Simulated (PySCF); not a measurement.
## Electronic structure of C4H4FN3 (SMILES C=Cn1cnnc1F) in real space

Input file:

```
{"job": {"kind": "uv", "xc": "B3LYP", "basis": "def2-SVPD", "nstates": 8, "ntriplets": 3}, "charge": 0, "multiplicity": 1}
C     -2.031083    -0.168727    -0.235838
C     -0.964403     0.591118    -0.057063
N      0.340286     0.109962     0.043806
C      0.844619    -1.165164    -0.010891
N      2.130582    -1.158127     0.129649
N      2.538751     0.117151     0.283737
C      1.479674     0.850309     0.231442
F      1.415321     2.160853     0.336758
H     -3.006226     0.276045    -0.303526
H     -1.975208    -1.239611    -0.319364
H     -1.021697     1.667893     0.026769
H      0.250582    -2.042389    -0.151507
```

Run with:

```sh
OMP_NUM_THREADS=1 python probes_run.py task.json out
```

Geometry: GFN2-xTB.

All numbers below come from PySCF, B3LYP/def2-SVPD, SCF density, gas phase.

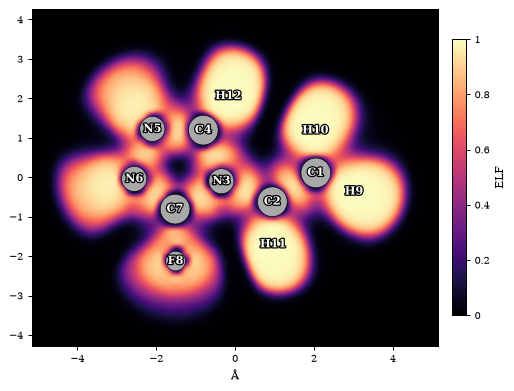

Figure 1. ELF on the molecular plane. Grey discs cover the atomic cores.

> What do the fields say about this system?

The plane passes through C, N, F and H nuclei. C–N (1.29 Å): the ELF peaks at about 0.90 between the atoms; localised, covalent bonding. C–F (1.32 Å): the ELF peaks at about 0.85 between the atoms (a polar covalent bond). C–C (1.32 Å): the ELF peaks at about 0.95 between the atoms (a multiple bond). N–N (1.35 Å): the ELF peaks at about 0.90 between the atoms (localised, covalent bonding). C–H (1.07 Å): the ELF climbs to about 1 towards the hydrogen, as it does in any bond to H (a covalent bond by its length). The ELF also peaks beside F8, N6 and N5, away from the bonds: lone-pair regions.

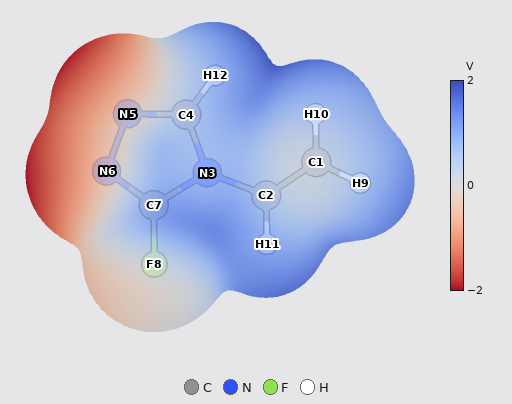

Figure 2. The electrostatic potential painted on the density surface at 0.002 e/bohr³, seen at a tilt; the colour scale runs from red (negative) to blue (positive).

> Where is the surface potential most negative and most positive?

The most negative region (about −2.0 V, or −46 kcal/mol for a unit charge) lies over N5 and N6, the most positive (about +1.8 V, or +42 kcal/mol for a unit charge) over H10 and H12.

The TDDFT B3LYP/def2-SVPD run behind this (12 atoms in its input) took 82 s on one thread (processor not recorded).
